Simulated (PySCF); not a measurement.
**C₅H₈NP (SMILES C/C=C/PCC#N): density, localisation and related maps**

Input file:

```
{"job": {"kind": "uv", "xc": "B3LYP", "basis": "def2-SVPD", "ip": true, "dynamic": false}, "charge": 0, "multiplicity": 1}
C      2.829870     0.518215     0.252748
C      1.641811    -0.050773    -0.440898
C      0.783224    -0.936476     0.082982
P     -0.670858    -1.475336    -0.867500
C     -2.030531    -0.726315     0.216014
C     -2.031021     0.719480     0.110505
N     -1.990472     1.872729     0.014632
H      2.939670     0.123848     1.273034
H      2.752499     1.616542     0.309427
H      3.752570     0.299278    -0.310052
H      1.462207     0.301318    -1.466109
H      0.937371    -1.299810     1.107799
H     -0.810920    -2.781198    -0.302476
H     -2.998950    -1.118557    -0.134563
H     -1.909885    -1.013061     1.272445
```

Command:

```sh
OMP_NUM_THREADS=1 python probes_run.py task.json out
```

Geometry: PBE0-D3(BJ)/def2-SVP.

Theory: PySCF 2.14.0, B3LYP/def2-SVPD, SCF density, gas phase.

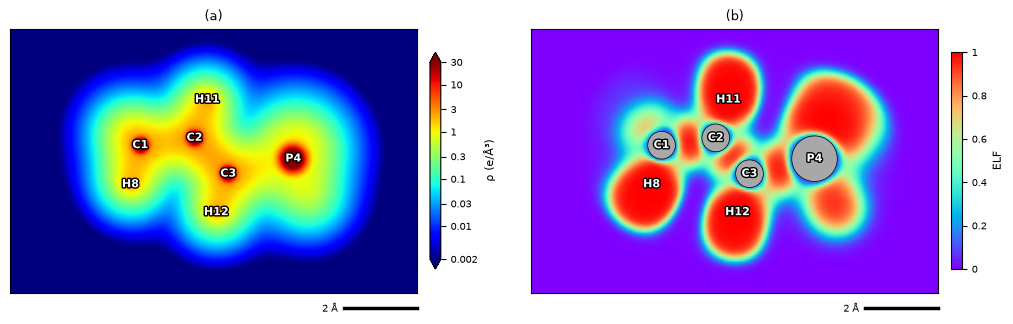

Figure 1. (a) total electron density; (b) ELF on the plane of atoms C1, C2 and C3. Grey discs cover the atomic cores in the ELF map.

**Read the bonding off the picture.**

The section cuts through C, P and H sites.
C–C (1.34 Å): the density is about 2.3 e/Å³ at the midpoint; the ELF peaks at about 0.95 between the atoms; a short, multiple covalent bond.
C–P (1.82 Å): ρ at the midpoint is about 1.2 e/Å³; the ELF peaks at about 0.95 between the atoms (a shared electron pair).
C–H (1.10 Å): ρ at the midpoint is about 1.9 e/Å³; the ELF climbs to about 1 towards the hydrogen, as it does in any bond to H; a covalent bond by its length.
The ELF also peaks beside P4, away from the bonds: lone-pair regions.

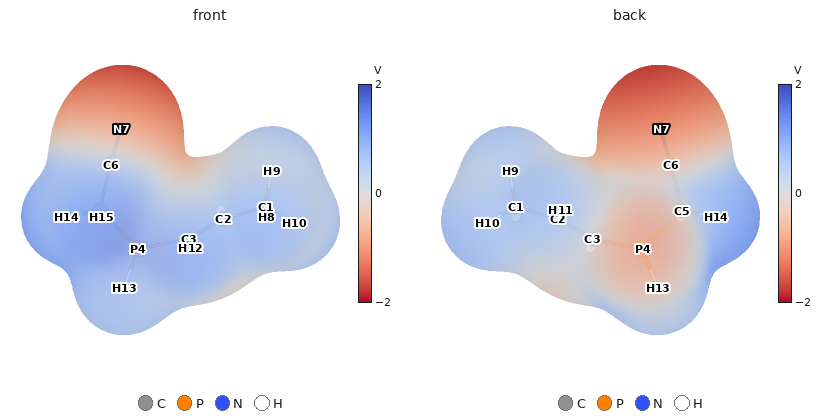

Figure 2. The electrostatic potential painted on the density surface at 0.001 e/bohr³, seen from the front and from behind; the colour scale runs from red (negative) to blue (positive).

**Describe the electrostatic potential map.**

The most negative region (about −1.7 V) lies over N7, the most positive (about +1.1 V) over H14 and H15. N7 is a likely acceptor of a hydrogen bond.

**What dipole moment does the calculation give?**

Its dipole moment is 3.70 D.

The TDDFT B3LYP/def2-SVPD run behind this (15 atoms in its input) needed 2.5 min (wall time) on one thread of Arm Neoverse V2, with a peak memory of 0.87 GiB. The host was shared with other jobs, which can slow a run.
